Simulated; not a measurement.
# Zone-centre vibrations of BeH₂

BeH₂ in the trigonal space group P3̄m1, a = 2.289 Å and c = 3.922 Å. Zone-centre modes computed with LDA by linear response, at the computed lattice constants. Each line is drawn with a width of 8 cm⁻¹, chosen for the plot; the lines are those of transverse modes, and the longitudinal ones of polar modes lie higher.

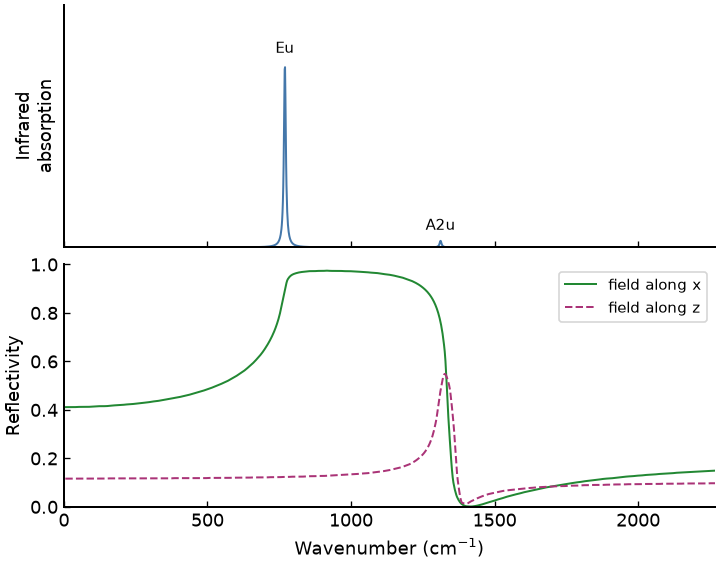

Of the 9 modes at the zone centre three are acoustic. The other 6 lie at four frequencies. In the infrared spectrum the Eu mode at 769.6 cm⁻¹ stands out. With the field along x more than 80 % of the light is reflected from about 750 to 1300 cm⁻¹: the reststrahlen band. The reflectivity treats each mode as an oscillator whose damping is assumed to be 2 % of its frequency.

| frequency (cm⁻¹) | modes | symmetry | infrared (strongest = 100) |
| --- | --- | --- | --- |
| 769.6 | 2 | Eu | 100 |
| 1309.3 | 2 | Eg | 0 |
| 1311.8 | 1 | A2u | 3.6 |
| 1386.0 | 1 | A1g | 0 |

The structure was drawn up for calculations; no measured crystal of this kind stands behind it.

Cost of the run (DFPT phonons, LDA, BeH2, 3 atoms, k-mesh 9×9×6, cutoff 1034 eV): 11 s of wall time on 4 threads of Arm Neoverse V1, shared host.
